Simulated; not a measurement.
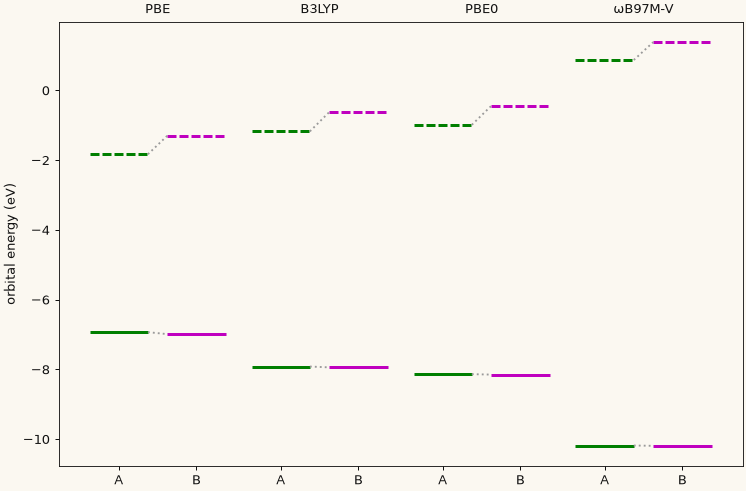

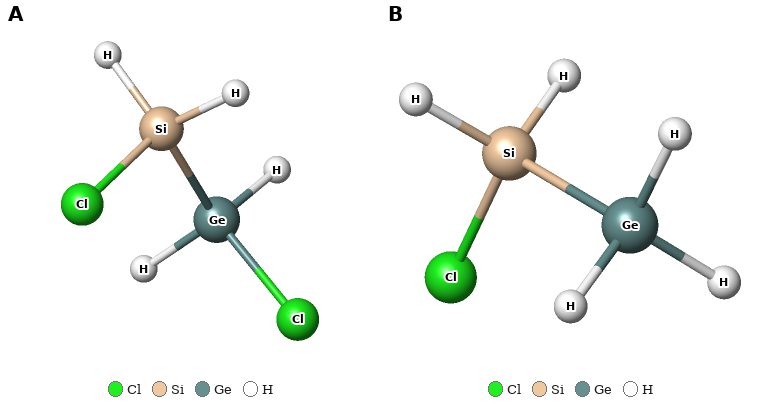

One change: A, GeSiH₄Cl₂ (SMILES Cl[SiH2][GeH2][Cl]), becomes B, GeSiH₅Cl (SMILES Cl[SiH2][GeH3]). Cl on Ge is replaced by H. HOMO (solid) and LUMO (dashed) computed in def2-TZVPP at PBE0-D4/def2-TZVP geometries, both minima by their frequencies, gas phase. Empty levels above zero depend strongly on the basis.

### What does the change do to HOMO and LUMO?

PBE: the HOMO falls by 0.06 eV, the LUMO rises by 0.53 eV, and the separation goes from 5.10 to 5.69 eV. B3LYP: the HOMO falls by 0.02 eV, the LUMO rises by 0.56 eV, and the separation goes from 6.74 to 7.32 eV. PBE0: the HOMO hardly moves, the LUMO rises by 0.54 eV, and the separation goes from 7.15 to 7.71 eV. ωB97M-V: the HOMO hardly moves, the LUMO rises by 0.51 eV, and the separation goes from 11.05 to 11.58 eV.

### Do the functionals agree on the effect?

They agree on the direction for both levels; the HOMO shift lies between −0.06 and −0.01 eV and the LUMO shift between 0.51 and 0.56 eV, while the separations themselves differ by up to 6.0 eV between functionals.

Known limits of this run: one conformer of each flexible molecule.
